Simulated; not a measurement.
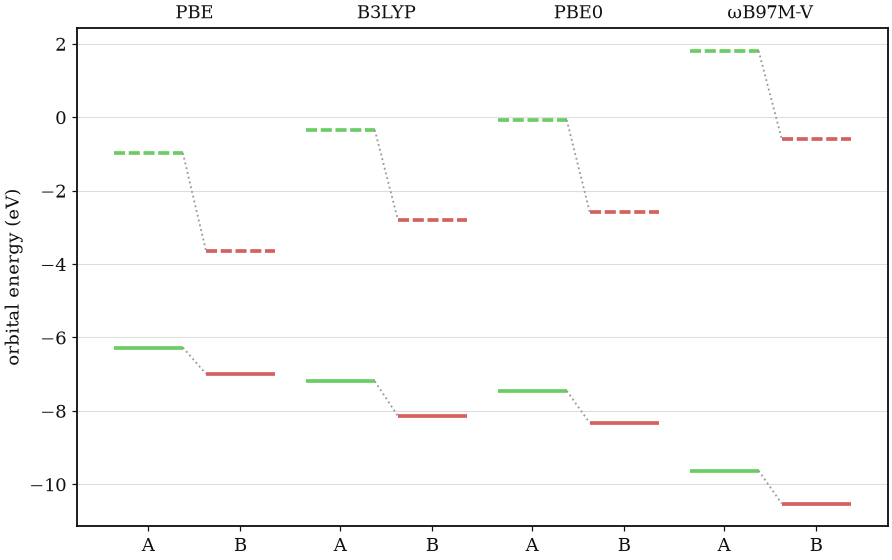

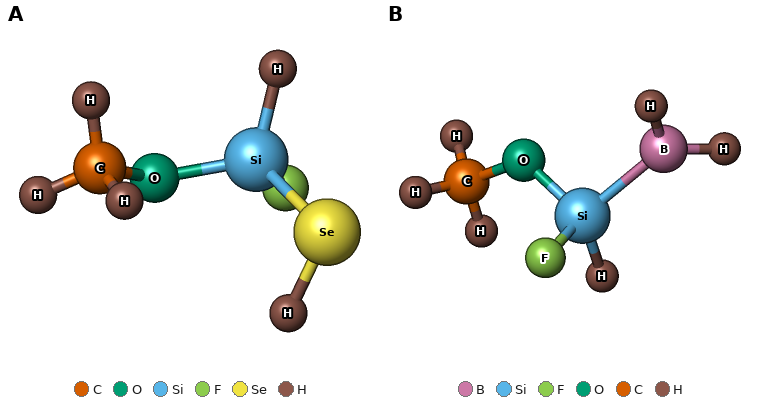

One change: A, CH₅FOSeSi (SMILES CO[Si@H](F)[SeH]), becomes B, CH₆BFOSi (SMILES B[Si@@H](F)OC). SeH on Si is replaced by BH₂. HOMO (solid) and LUMO (dashed) computed in def2-TZVPP at PBE0-D4/def2-TZVP geometries, both minima by their frequencies, gas phase. Empty levels above zero depend strongly on the basis.

Q: What does the change do to HOMO and LUMO?

A: PBE: the HOMO falls by 0.71 eV, the LUMO falls by 2.66 eV, and the separation goes from 5.30 to 3.36 eV. B3LYP: the HOMO falls by 0.94 eV, the LUMO falls by 2.44 eV, and the separation goes from 6.85 to 5.35 eV. PBE0: the HOMO falls by 0.87 eV, the LUMO falls by 2.51 eV, and the separation goes from 7.38 to 5.74 eV. ωB97M-V: the HOMO falls by 0.89 eV, the LUMO falls by 2.40 eV, and the separation goes from 11.44 to 9.94 eV.

Q: Do the functionals agree on the effect?

A: They agree on the direction for both levels; the HOMO shift lies between −0.94 and −0.71 eV and the LUMO shift between −2.66 and −2.40 eV, while the separations themselves differ by up to 6.6 eV between functionals.

Known limits of this run: one conformer of each flexible molecule.
